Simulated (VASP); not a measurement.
# PtF2: band edges, masses and strain, part 3 of 3

Wanted: where the band edges of PtF2 lie, how heavy the carriers are and how strain moves the gap. The cell is generated by rule, not measured, and may not be a known phase.

VASP 6.6.1, plane waves and PAW; the level of theory is named at each step.

So far. Step 3 (Bands on a dense mesh): Of the bands kept, 2 cross the Fermi level on this path.

The structure was built from a prototype and need not be the compound's stable phase.

## (5) Orbitals for bands with HSE06

This step: PBE; plane waves and PAW (Pt, F); invented cell (VASP 6.6.1).

The hybrid starts from PBE orbitals, which saves many expensive cycles.

INCAR reads:

```
SYSTEM = PtF2
PREC = Accurate
ENCUT = 520
EDIFF = 1E-05
NELM = 100
ISMEAR = 0
SIGMA = 0.02
LREAL = .FALSE.
ALGO = Normal
GGA = PE
NBANDS = 18
LASPH = .TRUE.
LORBIT = 11
LWAVE = .TRUE.
LCHARG = .FALSE.
KPAR = 4
```

POSCAR reads:

```
PtF2
1.0
    2.9415618190      0.0000000000      0.0000000000
   -1.4707809090      2.5474672620      0.0000000000
    0.0000000000      0.0000000000      5.3017800000
Pt F
1 2
Direct
    0.0000000000      0.0000000000      0.0000000000
    0.3333333330      0.6666666670      0.2753036815
    0.6666666670      0.3333333330      0.7246963185
```

KPOINTS reads:

```
Automatic mesh
0
Gamma
6 6 4
0 0 0
```

PAW data sets: Pt and F (PBE family, release 64).

Started as:

```console
> mpirun -np 4 vasp_std
```

The log of the run:

```text
[banner, memory and clock lines left out]
running    4 mpi-ranks, on    1 nodes
 distrk:  each k-point on    1 cores,    4 groups
 distr:  one band on    1 cores,    1 groups

 POSCAR found type information on POSCAR PtF
 POSCAR found :  2 types and       3 ions
 LDA part: xc-table for (Slater+PW92), standard interpolation
 POSCAR, INCAR and KPOINTS ok, starting setup
 FFT: planning ... GRIDC
 FFT: planning ... GRID_SOFT
 FFT: planning ... GRID
 WAVECAR not read
 entering main loop
       N       E                     dE             d eps       ncg     rms          rms(c)
DAV:   1     0.146256634639E+03    0.14626E+03   -0.13893E+04   896   0.128E+03
DAV:   2    -0.642712977623E+01   -0.15268E+03   -0.14899E+03  1002   0.299E+02
DAV:   3    -0.122059933026E+02   -0.57789E+01   -0.57058E+01   980   0.580E+01
DAV:   4    -0.122449197388E+02   -0.38926E-01   -0.38886E-01   988   0.512E+00
DAV:   5    -0.122452212795E+02   -0.30154E-03   -0.30153E-03   958   0.460E-01    0.168E+01
DAV:   6    -0.107843207522E+02    0.14609E+01   -0.11810E+01   948   0.335E+01    0.157E+01
DAV:   7    -0.102383552117E+02    0.54597E+00   -0.21483E+00   944   0.174E+01    0.920E+00
DAV:   8    -0.102372215633E+02    0.11336E-02   -0.40348E-01   954   0.603E+00    0.997E-01
DAV:   9    -0.102266891771E+02    0.10532E-01   -0.21971E-02   914   0.148E+00    0.447E-01
DAV:  10    -0.102234141475E+02    0.32750E-02   -0.97871E-03   952   0.922E-01    0.774E-02
DAV:  11    -0.102234015727E+02    0.12575E-04   -0.21527E-04   954   0.149E-01    0.311E-02
DAV:  12    -0.102234018205E+02   -0.24775E-06   -0.45691E-05   984   0.615E-02
   1 F= -.10223402E+02 E0= -.10222650E+02  d E =-.150319E-02
 writing wavefunctions
```

Elapsed: 9 s, on 4 MPI ranks of Intel Xeon Platinum 8259CL at 2.50GHz (Skylake/Cascade Lake), shared host; peak memory 0.62 GiB; 30 s of CPU time.

From OUTCAR (step 5):

```text
   k-points           NKPTS =     24   k-points in BZ     NKDIM =     24   number of bands    NBANDS=     18

   NELECT =      24.0000    total number of electrons

 E-fermi :   3.5404

 k-point     1 :       0.0000    0.0000    0.0000
  band No.  band energies     occupation
    ...
      9       0.6929      2.00000
     10       1.2899      2.00000
     11       1.2899      2.00000
     12       3.2207      2.00000
     13       3.2207      2.00000
     14       3.8307      0.00000
     15      11.0531      0.00000
     16      14.2703      0.00000
     17      21.2868      0.00000
     18      22.6576      0.00000

  Total        3.0877396      3.0877396      1.3905386      0.0000000      0.0000000      0.0000000
  in kB      124.5211018    124.5211018     56.0770742      0.0000000      0.0000000      0.0000000
  external PRESSURE =     101.7064260 kB  Pullay stress =       0.0000000 kB

 POSITION                                       TOTAL-FORCE (eV/Angst)
 -----------------------------------------------------------------------------------
      0.00000      0.00000      0.00000         0.000000      0.000000      0.000000
     -0.00000      1.69831      1.45960        -0.000000      0.000000      0.347165
      1.47078      0.84916      3.84218         0.000000     -0.000000     -0.347165
 -----------------------------------------------------------------------------------
    total drift:                                0.000000     -0.000000     -0.000000

  FREE ENERGIE OF THE ION-ELECTRON SYSTEM (eV)
  ---------------------------------------------------
  free  energy   TOTEN  =       -10.2234018205 eV

  energy  without entropy=      -10.2218986287  energy(sigma->0) =      -10.22265022

[... 6 parts as in an earlier step ...]

[... 10 further parts left out ...]
```

The k-mesh is coarse for a metal.

Numbers from this step:

```
SCF cycles              : 12
bands                   : 18
irreducible k-points    : 24
free energy (TOTEN)     : -10.22 eV
energy at zero smearing : -10.22 eV
Fermi energy            : 3.540 eV
pressure                : 10.17 GPa
```

Force by atom:

| atom | x (eV/Å) | y (eV/Å) | z (eV/Å) | size |
| --- | --- | --- | --- | --- |
| Pt1 | 0.000 | 0.000 | 0.000 | 0.000 |
| F2 | 0.000 | 0.000 | 0.347 | 0.347 |
| F3 | 0.000 | 0.000 | -0.347 | 0.347 |

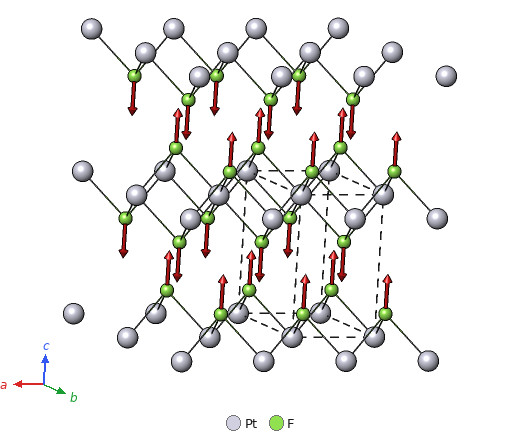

Force as arrows, the longest 0.347 eV/Å. Bonds to atoms that aren't drawn are left out. 3×2×2 cells are drawn. Some periodic images of atoms are drawn too.

## (6) Bands with HSE06

This step: HSE06; plane waves and PAW (Pt, F); invented cell (VASP 6.6.1).

A quarter of screened exact exchange corrects much of the semilocal gap error; its cost forces a coarser mesh.

INCAR reads:

```
SYSTEM = PtF2
PREC = Accurate
ENCUT = 520
EDIFF = 1E-06
NELM = 100
ISMEAR = 0
SIGMA = 0.02
LREAL = .FALSE.
ALGO = Normal
LHFCALC = .TRUE.
AEXX = 0.25
GGA = PE
HFSCREEN = 0.2
LASPH = .TRUE.
NBANDS = 18
PRECFOCK = Fast
LORBIT = 11
LWAVE = .FALSE.
LCHARG = .FALSE.
KPAR = 4
ISIF = 2
```

POSCAR is that of step 5.

KPOINTS is that of step 5.

KPOINTS_OPT reads:

```
Line mode
8
Line-mode
Reciprocal
  0.00000000   0.00000000   0.00000000 GAMMA
  0.50000000   0.00000000   0.00000000 M

  0.50000000   0.00000000   0.00000000 M
  0.33333333   0.33333333   0.00000000 K

  0.33333333   0.33333333   0.00000000 K
  0.00000000   0.00000000   0.00000000 GAMMA

  0.00000000   0.00000000   0.00000000 GAMMA
  0.00000000   0.00000000   0.50000000 A

  0.00000000   0.00000000   0.50000000 A
  0.50000000   0.00000000   0.50000000 L

  0.50000000   0.00000000   0.50000000 L
  0.33333333   0.33333333   0.50000000 H

  0.33333333   0.33333333   0.50000000 H
  0.00000000   0.00000000   0.50000000 A

  0.50000000   0.00000000   0.50000000 L
  0.50000000   0.00000000   0.00000000 M

  0.33333333   0.33333333   0.00000000 K
  0.33333333   0.33333333   0.50000000 H
```

The run starts from files that an earlier step left in the folder.

Started as:

```console
> mpirun -np 4 vasp_std
```

The log of the run:

```text
[banner, memory and clock lines left out]
running    4 mpi-ranks, on    1 nodes
 distrk:  each k-point on    1 cores,    4 groups
 distr:  one band on    1 cores,    1 groups

 POSCAR found type information on POSCAR PtF
 POSCAR found :  2 types and       3 ions
 LDA part: xc-table for (Slater+PW92), standard interpolation
 found WAVECAR, reading the header
 POSCAR, INCAR and KPOINTS ok, starting setup
 FFT: planning ... GRIDC
 FFT: planning ... GRID_SOFT
 FFT: planning ... GRID
 reading WAVECAR
 the WAVECAR file was read successfully
 initial charge from wavefunction
 entering main loop
       N       E                     dE             d eps       ncg     rms          rms(c)
DAV:   1    -0.134581189095E+02   -0.13458E+02   -0.55468E-01   882   0.704E+00    0.106E+00
DAV:   2    -0.134581127698E+02    0.61398E-05   -0.86040E-02   916   0.312E+00    0.101E+00
DAV:   3    -0.134648097149E+02   -0.66969E-02   -0.13023E-02   952   0.936E-01    0.681E-01
DAV:   4    -0.134640537042E+02    0.75601E-03   -0.34067E-03   922   0.698E-01    0.302E-01
DAV:   5    -0.134637779219E+02    0.27578E-03   -0.55793E-04   924   0.219E-01    0.165E-01
DAV:   6    -0.134636469920E+02    0.13093E-03   -0.12275E-04   970   0.143E-01    0.101E-01
DAV:   7    -0.134636229287E+02    0.24063E-04   -0.42836E-05   952   0.628E-02    0.582E-02
DAV:   8    -0.134636139509E+02    0.89777E-05   -0.89787E-06   938   0.336E-02    0.317E-02
DAV:   9    -0.134636116775E+02    0.22734E-05   -0.15266E-06   530   0.150E-02    0.186E-02
DAV:  10    -0.134636111362E+02    0.54129E-06   -0.73668E-07   478   0.101E-02
   1 F= -.13463611E+02 E0= -.13463186E+02  d E =-.851112E-03
 Start KPOINTS_OPT (optional k-point list driver)
k-point batch [1-24\72]
       N       E                     dE             ncg
DAV:   1     0.136057271008E+04   -0.15934E+05      872
DAV:   2    -0.291802826207E+04   -0.42786E+04      948
DAV:   3    -0.313910575145E+04   -0.22108E+03      952
DAV:   4    -0.314237824444E+04   -0.32725E+01     1036
DAV:   5    -0.314240130803E+04   -0.23064E-01     1034
DAV:   6    -0.314240150984E+04   -0.20181E-03     1038
DAV:   7    -0.314240151275E+04   -0.29055E-05      838
DAV:   8    -0.314240151292E+04   -0.17614E-06      708
[...]
k-point batch [49-72\72]
       N       E                     dE             ncg
DAV:   1     0.128079697839E+04   -0.21348E+05      880
DAV:   2    -0.291415225985E+04   -0.41949E+04      950
DAV:   3    -0.312910581333E+04   -0.21495E+03     1002
DAV:   4    -0.313214891440E+04   -0.30431E+01     1018
DAV:   5    -0.313216852883E+04   -0.19614E-01     1072
DAV:   6    -0.313216870713E+04   -0.17829E-03     1072
DAV:   7    -0.313216870953E+04   -0.23997E-05      858
DAV:   8    -0.313216870970E+04   -0.17429E-06      686
```

Elapsed: 42 min, on 4 MPI ranks; peak memory 1.2 GiB.

From OUTCAR (step 6):

```text
   k-points           NKPTS =     24   k-points in BZ     NKDIM =    144   number of bands    NBANDS=     18

   NELECT =      24.0000    total number of electrons

  exchange ACFDT corr.  =         0.00000000  see jH, gK, PRB 81, 115126

 E-fermi :   3.1386

 k-point     1 :       0.0000    0.0000    0.0000
  band No.  band energies     occupation
    ...
      9      -0.8685      2.00000
     10      -0.3457      2.00000
     11      -0.3457      2.00000
     12       2.3248      2.00000
     13       2.3248      2.00000
     14       4.1888      0.00000
     15      11.6350      0.00000
     16      15.0205      0.00000
     17      22.0184      0.00000
     18      23.5506      0.00000

  Total        2.1747077      2.1747077     -0.6376206      0.0000000      0.0000000      0.0000000
  in kB       87.7007255     87.7007255    -25.7137034      0.0000000      0.0000000      0.0000000
  external PRESSURE =      49.8959159 kB  Pullay stress =       0.0000000 kB

 POSITION                                       TOTAL-FORCE (eV/Angst)
 -----------------------------------------------------------------------------------
      0.00000      0.00000      0.00000         0.000000      0.000000      0.000000
     -0.00000      1.69831      1.45960        -0.000000     -0.000000     -0.391972
      1.47078      0.84916      3.84218         0.000000      0.000000      0.391972
 -----------------------------------------------------------------------------------
    total drift:                                0.000000     -0.000000     -0.000004

  FREE ENERGIE OF THE ION-ELECTRON SYSTEM (eV)
  ---------------------------------------------------
  free  energy   TOTEN  =       -13.4636111362 eV

  energy  without entropy=      -13.4627600243  energy(sigma->0) =      -13.46318558

[... 7 parts as in an earlier step ...]

[... 9 further parts left out ...]
```

Numbers from this step:

* SCF cycles: 10
* free energy (TOTEN): -13.46 eV
* energy at zero smearing: -13.46 eV
* Fermi energy: 3.139 eV
* pressure: 4.990 GPa

The electronic bands at the labelled points (eV, zero at the Fermi level; # counts the bands kept):

| point | #6 | #7 | #8 | #9 | #10 | #11 | #12 | #13 |
| --- | --- | --- | --- | --- | --- | --- | --- | --- |
| Γ | -5.21 | -4.01 | -3.48 | -3.48 | -0.81 | -0.81 | 1.05 | 8.50 |
| M | -5.75 | -4.73 | -1.61 | -1.47 | 0.22 | 0.35 | 6.24 | 7.58 |
| K | -6.24 | -2.78 | -2.78 | -2.16 | 0.28 | 0.28 | 7.87 | 10.38 |
| Γ | -5.21 | -4.01 | -3.48 | -3.48 | -0.81 | -0.81 | 1.05 | 8.50 |
| A | -5.30 | -3.76 | -3.48 | -3.48 | -0.76 | -0.76 | 1.94 | 6.99 |
| L | -5.58 | -4.83 | -1.62 | -1.47 | 0.18 | 0.27 | 6.26 | 7.44 |
| H | -6.55 | -2.90 | -2.90 | -2.15 | 0.49 | 0.49 | 7.91 | 10.38 |
| A | -5.30 | -3.76 | -3.48 | -3.48 | -0.76 | -0.76 | 1.94 | 6.99 |
| jump to L | -5.58 | -4.83 | -1.62 | -1.47 | 0.18 | 0.27 | 6.26 | 7.44 |
| M | -5.75 | -4.73 | -1.61 | -1.47 | 0.22 | 0.35 | 6.24 | 7.58 |
| jump to K | -6.24 | -2.78 | -2.78 | -2.16 | 0.28 | 0.28 | 7.87 | 10.38 |
| H | -6.55 | -2.90 | -2.90 | -2.15 | 0.49 | 0.49 | 7.91 | 10.38 |

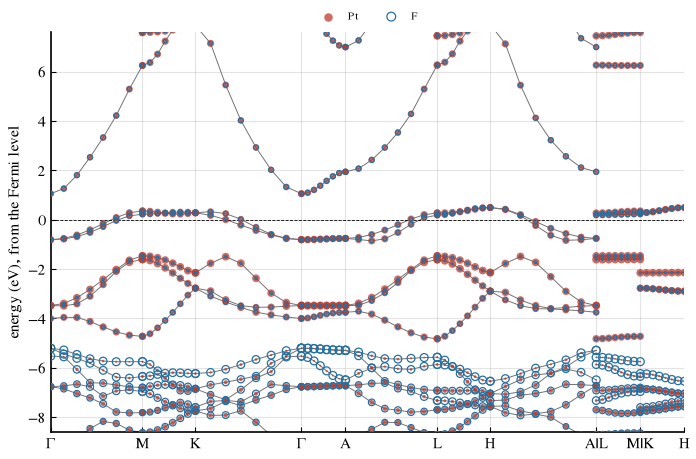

Electronic bands along the path; dots are coloured as in the legend, and their area grows with the weight.

Force by atom:

| atom | x (eV/Å) | y (eV/Å) | z (eV/Å) | size |
| --- | --- | --- | --- | --- |
| Pt1 | 0.000 | 0.000 | 0.000 | 0.000 |
| F2 | 0.000 | 0.000 | -0.392 | 0.392 |
| F3 | 0.000 | 0.000 | 0.392 | 0.392 |

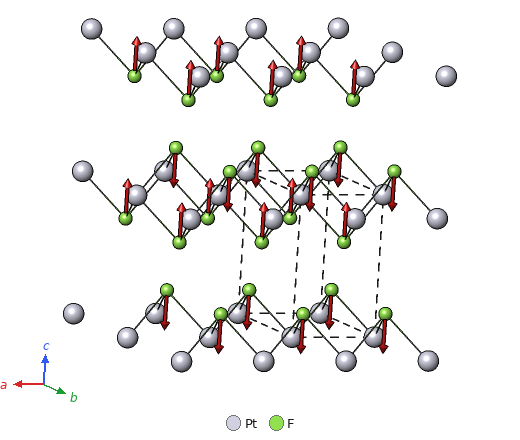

Force as arrows, the longest 0.392 eV/Å. Bonds to atoms that aren't drawn are left out. 3×2×2 cells are drawn. Some periodic images of atoms are drawn too.

## (7) Summary of results

```yaml
gap_pbesol: none
gap_with_spin_orbit_coupling: none
gap_hse06_without_spin_orbit_coupling: none
```

At this level the bands overlap or touch. Masses were not obtained, since there is no gap at this level. The strain response was not obtained, since there is no gap at this level.

[Lines on the potential files, build, host, timing and source positions are cut from VASP's logs without a mark.]

[Logs are printed without paths, hosts, clocks, repeated set-up lines and the standing remarks that a program may print on its own settings, such as how far it seeks lower states.]

[Hosts, paths, dates, database ids (printed as entryN), source tags and the programs' standing remarks are cut or masked in the printed files.]

[In band tables of VASP the shares of atoms and orbitals are scaled to a sum of 1 inside the atoms' spheres.]
